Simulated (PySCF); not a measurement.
# SeO2 (selenium dioxide) at MP2/STO-6G

Aim: the vertical singlet–triplet gap of SeO2 (selenium dioxide) at MP2/STO-6G, from 2 runs. 

The calculation is run with PySCF 2.14.0.

17 further runs of the same task are left out: 7 that didn't finish, 10 set aside as unsound or not needed.

## Step 1: Starting point

The species is SeO2 (3 atoms), meant as a singlet with charge 0. SMILES: `O=[Se]=O`. Geometry: a GFN2-xTB relaxation, a rough one for these elements and not checked as a minimum.

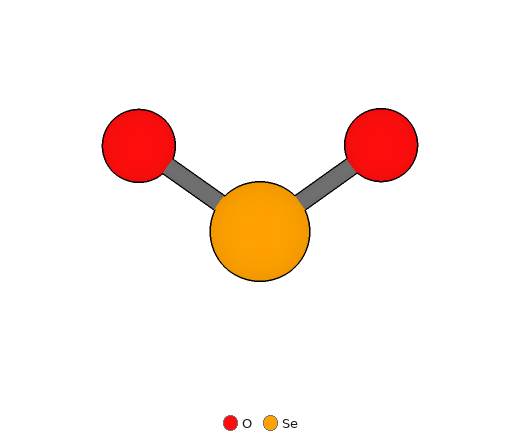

The structure, seen from a chosen angle (oxygen red, selenium orange).

## Step 2: The energy at MP2/STO-6G

File input.py:

```python
# selenium dioxide
from pyscf import gto, scf, mp

system = gto.M(
    atom='''
O      0.852361    -2.324401     0.191618
Se    -1.011797    -0.132942    -0.512456
O      0.159436     2.457362     0.320838
''',
    charge=0,
    verbose=3,
    spin=0,
    max_memory=1860,
    basis='sto-6g',
    unit='bohr',
)

mf = scf.RHF(system)
mf.conv_tol = 1e-10
mf.kernel()
if not mf.converged:
    mf = mf.newton().run(mf.mo_coeff, mf.mo_occ)

pt = mp.MP2(mf, frozen=11).run()
energy = pt.e_tot
print(f'total energy: {energy:.8f} hartree')
```

Launch:

```sh
OMP_NUM_THREADS=1 python input.py
```

What it wrote:

```text
converged SCF energy = -2536.53383273486
E(RMP2) = -2536.75137173301  E_corr = -0.217538998153974
E(SCS-RMP2) = -2536.74933665024  E_corr = -0.215503915382064
total energy: -2536.75137173 hartree
```

Wall time 1.1 s (1 thread of Arm Neoverse V2, shared host); peak memory 0.12 GiB.

## Step 3: The triplet, same level

File mol.xyz:

```xyz
3
O2Se
O      0.451050    -1.230020     0.101400
Se    -0.535420    -0.070350    -0.271180
O      0.084370     1.300380     0.169780
```

File run.py:

```python
from pyscf import gto, scf, mp

mol = gto.M(
    atom='mol.xyz',
    max_memory=1860,
    spin=2,
    basis='sto-6g',
    verbose=3,
)

mf = scf.UHF(mol)
mf.conv_tol = 1e-10
mf.kernel()
if not mf.converged:
    mf = mf.newton().run(mf.mo_coeff, mf.mo_occ)

pt = mp.MP2(mf, frozen=11).run()
energy = pt.e_tot
print('Final energy', energy)
```

Launch:

```sh
OMP_NUM_THREADS=1 python run.py
```

What it wrote:

```text
WARN: HOMO -0.311655047398923 >= LUMO -0.501246082836926

converged SCF energy = -2536.532373544  <S^2> = 2.1089359  2S+1 = 3.0717656
E(UMP2) = -2536.65653522643  E_corr = -0.124161682426817
E(SCS-UMP2) = -2536.63661913713  E_corr = -0.10424559313105
Final energy -2536.656535226425
```

Wall time 1.1 s (1 thread of Arm Neoverse V2, shared host); peak memory 0.12 GiB.

## Step 4: What came out

At MP2/STO-6G, 11 core orbitals frozen:

| quantity | value |
| --- | --- |
| singlet: total energy | -2536.75137 Eh |
| singlet: dipole moment (Hartree–Fock density) | 2.15 D |
| singlet: HOMO energy (Hartree–Fock orbitals) | -7.26 eV |
| singlet: LUMO energy (Hartree–Fock orbitals) | 3.47 eV |
| singlet: HOMO–LUMO gap (Hartree–Fock orbitals) | 10.72 eV |
| singlet: correlation energy (11 core orbitals frozen) | -217.5 mEh |
| triplet: total energy | -2536.65654 Eh |
| triplet: dipole moment (Hartree–Fock density) | 1.23 D |
| triplet: HOMO energy (Hartree–Fock orbitals) (highest over α and β) | -6.76 eV |
| triplet: LUMO energy (Hartree–Fock orbitals) (lowest over α and β) | 4.44 eV |
| triplet: correlation energy (11 core orbitals frozen) | -124.2 mEh |
| triplet: ⟨S²⟩ of the reference determinant | 2.109 |
| vertical energy of the triplet above the singlet | 2.581 eV |

What this shows: At this shape the triplet lies 2.58 eV (60 kcal/mol) above the singlet. In a minimal basis such a difference can be off by several eV, whatever the method. Mulliken charges (singlet) of the mean-field density run from -0.45 on O1 to +0.90 on Se2; they depend strongly on the basis. ⟨S²⟩ (triplet) is 2.11 where a pure triplet has 2.00: the reference is spin-contaminated. Mulliken charges (triplet) of the mean-field density run from -0.37 on O1 to +0.75 on Se2.
